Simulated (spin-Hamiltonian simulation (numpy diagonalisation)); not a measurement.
# Two EPR spectra of Ti³⁺

Both are simulated powder spectra of Ti³⁺ at 9.4 GHz, from spin Hamiltonians that differ in one respect. One sample has natural isotopes, the other (first curve) is enriched in ⁴⁷Ti, whose nuclear spin is 5/2.

For spectrum 1: spin S = 1/2; g = 1.9401, 1.9727 and 1.9647 along x, y and z; A⊥(⁴⁷Ti) = 31.0 MHz and A∥(⁴⁷Ti) = 51.8 MHz (enriched in ⁴⁷Ti).

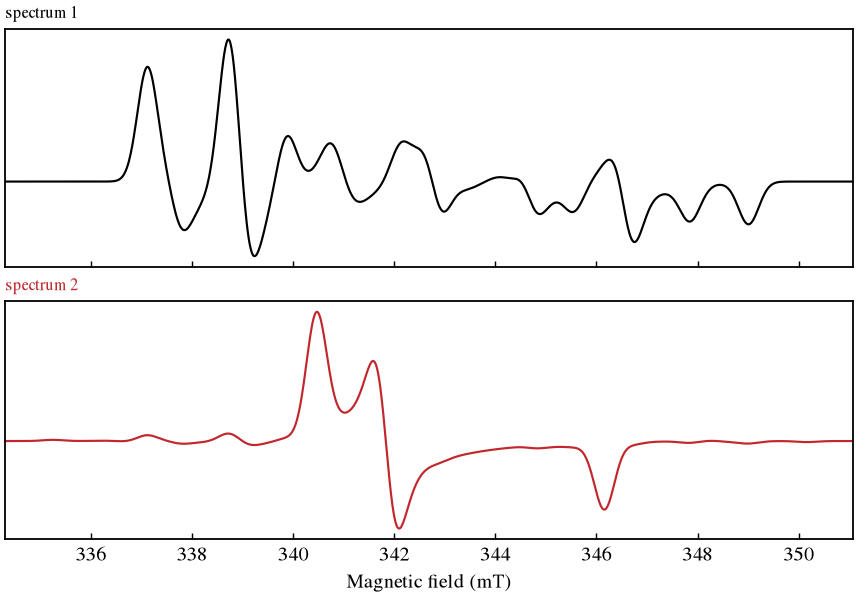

In the enriched sample the intensity moves into the six hyperfine components. Neighbouring atoms are taken to have no nuclear spin in either spectrum.
